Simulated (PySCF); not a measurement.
GaH2SCl: geometry relaxation

- system: GaH2SCl
- method: PBE0-D3(BJ)/def2-TZVPD geometry optimisation, gas phase (PySCF 2.14.0)

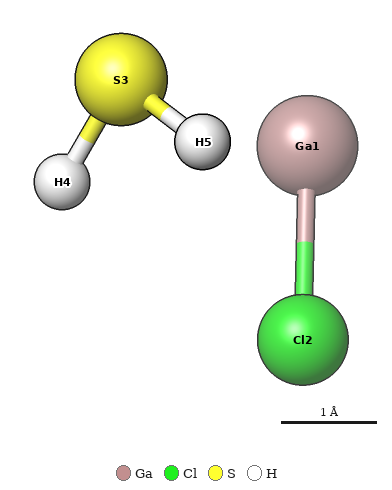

The input geometry (ball-and-stick view, seen at a tilt; atoms are numbered from 1 in the order of the input). Sticks mark near contacts. Bond lengths as drawn: Cl–Ga 2.21 Å and H–S 1.29 to 1.33 Å.

## Input
```
{"job": {"xc": "PBE0", "basis": "def2-TZVPD", "d3": "d3bj", "grid": 3, "kind": "geom", "shake": 0.01}, "charge": 0, "multiplicity": 1, "parts": [{"atoms": "0-1", "charge": 0, "multiplicity": 1}, {"atoms": "2-4", "charge": 0, "multiplicity": 1}]}
Ga     0.727927     0.654891     0.612125
Cl    -0.209386    -0.798180    -0.759254
S      3.112443    -1.330372     0.650636
H      2.221055    -2.246650     0.809163
H      2.979519    -1.336666    -0.671276
```

The first line tells a small driver script what to run in PySCF; the rest is the geometry in Å.

Hardware: 1 CPU thread, shared host.

Launch command:
```bash
OMP_NUM_THREADS=1 python <driver script> task.json out
```

## Output
```
step   0  E = -2783.99964143  max force = 0.025052
step   1  E = -2784.00182604  max force = 0.002740
step   2  E = -2784.00191267  max force = 0.001347
step   3  E = -2784.00193906  max force = 0.000535
step   4  E = -2784.00194098  max force = 0.000233
optimisation converged
```

## Trajectory as extended XYZ (Å, eV, eV/Å), 5 frames, from step=0 to step=4
```
5
Properties=species:S:1:pos:R:3:forces:R:3 step=0 energy=-75756.48892
Ga    0.7279    0.6549    0.6121    0.1896   0.4011   0.3446
Cl   -0.2094   -0.7982   -0.7592   -0.2295  -0.3645  -0.3438
S     3.1124   -1.3304    0.6506    1.2882   1.1959   0.2255
H     2.2211   -2.2466    0.8092   -1.1707  -1.1907   0.1500
H     2.9795   -1.3367   -0.6713   -0.0777  -0.0418  -0.3764
5
Properties=species:S:1:pos:R:3:forces:R:3 step=1 energy=-75756.54837
Ga    0.7495    0.6977    0.6159   -0.0851  -0.1409  -0.1278
Cl   -0.1960   -0.8115   -0.8110    0.0898   0.1358   0.1279
S     3.1193   -1.3427    0.6717   -0.0957  -0.1018  -0.0743
H     2.1659   -2.2829    0.8295    0.0852   0.1032  -0.0151
H     2.9575   -1.3562   -0.6651    0.0058   0.0037   0.0893
5
Properties=species:S:1:pos:R:3:forces:R:3 step=2 energy=-75756.55073
Ga    0.7474    0.6923    0.6134   -0.0476  -0.0687  -0.0646
Cl   -0.1920   -0.8083   -0.8084    0.0465   0.0693   0.0646
S     3.1189   -1.3441    0.6705   -0.0047  -0.0255  -0.0031
H     2.1649   -2.2774    0.8284    0.0064   0.0205   0.0022
H     2.9561   -1.3571   -0.6627   -0.0006   0.0045   0.0009
5
Properties=species:S:1:pos:R:3:forces:R:3 step=3 energy=-75756.55144
Ga    0.7420    0.6892    0.6111   -0.0051  -0.0006  -0.0011
Cl   -0.1871   -0.8050   -0.8061    0.0018   0.0030   0.0005
S     3.1214   -1.3477    0.6695    0.0275   0.0079   0.0088
H     2.1624   -2.2730    0.8297   -0.0204  -0.0105   0.0024
H     2.9567   -1.3580   -0.6630   -0.0039   0.0002  -0.0106
5
Properties=species:S:1:pos:R:3:forces:R:3 step=4 energy=-75756.55150
Ga    0.7399    0.6894    0.6114    0.0007   0.0036   0.0041
Cl   -0.1864   -0.8043   -0.8066   -0.0017  -0.0024  -0.0046
S     3.1239   -1.3494    0.6694    0.0120  -0.0006   0.0023
H     2.1614   -2.2718    0.8302   -0.0089  -0.0014   0.0016
H     2.9574   -1.3590   -0.6632   -0.0020   0.0008  -0.0034
```

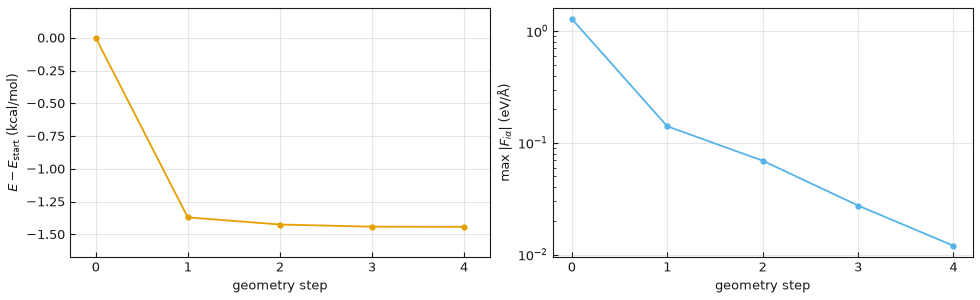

Progress of the relaxation, step by step (steps are counted from 0).

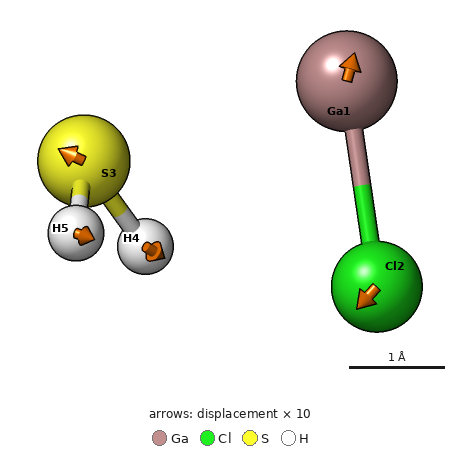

The starting structure with the displacements as orange arrows, magnified 10 times (ball-and-stick view, seen at a tilt). The two geometries are laid on each other by the best rigid fit. Cl2 moves most after the best rigid fit: 0.033 Å. Largest moves by element: Cl 0.033 Å, Ga 0.032 Å, S 0.032 Å, H 0.030 Å. Among the contacts that change: S3–H4 1.288 → 1.343 Å, Ga1–Cl2 2.207 → 2.258 Å, S3–H5 1.329 → 1.343 Å. The energy falls by 1.44 kcal/mol in 4 geometry steps. The largest force component goes from 1.3 to 0.012 eV/Å. (Atoms are counted from 1 in the order of the input.)

## Summary

| quantity | value |
| --- | --- |
| outcome | converged |
| total energy | −2784.001941 hartree |
| dipole moment | 2.08 D |
| point group | Cs |
| wall time | 80 s |
| peak memory | 0.63 GiB |

Hardware: one thread of Arm Neoverse N1. The machine was shared with other jobs.
